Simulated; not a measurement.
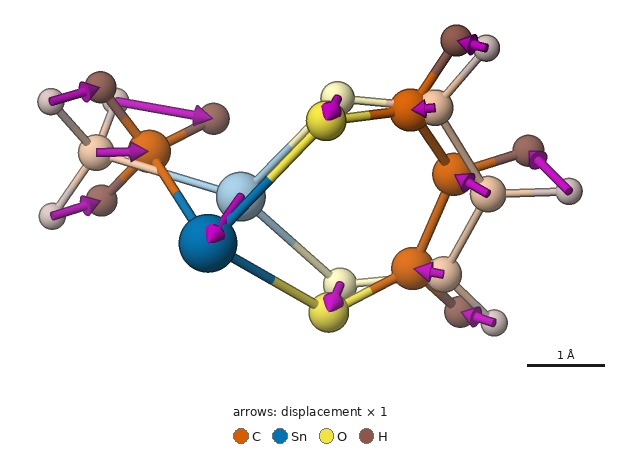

A relaxation of C4H6O2Sn (coarse preliminary run). The starting structure is drawn faded, the final one solid; purple arrows show the displacements, at their true length. The two geometries are superimposed by the best rigid fit.

The picture is a ball-and-stick view, seen at a tilt.

The start comes from a force field.

The calculation used an electronic-structure code, RKS PBE-D4/def2-SVP.

Input
```yaml
crystal:
  periodic: [false, false, false]
  atoms:
    - {symbol: C, position_ang: [0.021100, -1.133400, 2.742200]}
    - {symbol: Sn, position_ang: [0.618300, -0.175900, 0.903900]}
    - {symbol: O, position_ang: [0.660800, -1.177000, -0.805600]}
    - {symbol: C, position_ang: [0.425300, -0.522200, -1.986300]}
    - {symbol: C, position_ang: [-0.108300, 0.726400, -2.093700]}
    - {symbol: C, position_ang: [-0.378500, 1.729400, -0.978900]}
    - {symbol: O, position_ang: [-0.134700, 1.526200, 0.260600]}
    - {symbol: H, position_ang: [-1.052800, -1.370500, 2.628200]}
    - {symbol: H, position_ang: [0.084400, -0.348600, 3.607100]}
    - {symbol: H, position_ang: [0.594700, -1.984200, 2.958300]}
    - {symbol: H, position_ang: [0.452000, -1.097400, -2.878300]}
    - {symbol: H, position_ang: [-0.316100, 1.098500, -3.056700]}
    - {symbol: H, position_ang: [-0.845900, 2.693800, -1.286100]}
basis:
  gaussian: {orbitals: def2-SVP}
hamiltonian: {xc: pbe, dispersion: d4}
relax: {f_tol: 0.03, max_steps: 200}
```

Run as
```bash
dft run in.yaml --threads 4 --pin off --events-out ev --progress --plain --max-ram 11315MiB
```

Q: What happened in the run?

A: The largest move after the best rigid fit is that of H8, 1.33 Å. By element the largest moves are H 1.33 Å, Sn 1.15 Å, C 0.69 Å, O 0.64 Å. Near-neighbour distances that change, for instance: Sn2–C5 3.214 → 3.533 Å, Sn2–O7 1.969 → 2.249 Å, Sn2–O3 1.982 → 2.249 Å, C5–C6 1.524 → 1.410 Å. Bond angles that change, for instance: C1–Sn2–O7 123.8° → 89.6°, C1–Sn2–O3 121.1° → 89.6°, O3–Sn2–O7 99.4° → 85.0°. After 13 accepted moves (15 points after the start) the energy has fallen by 79.1 kcal/mol. The largest force component goes from 5.7 to 0.0054 eV/Å. The line search rejected the trial steps at points 10, 14 of the run, counted from 0. Cost: 34 s on 4 threads of Arm Neoverse V2, on a shared host.
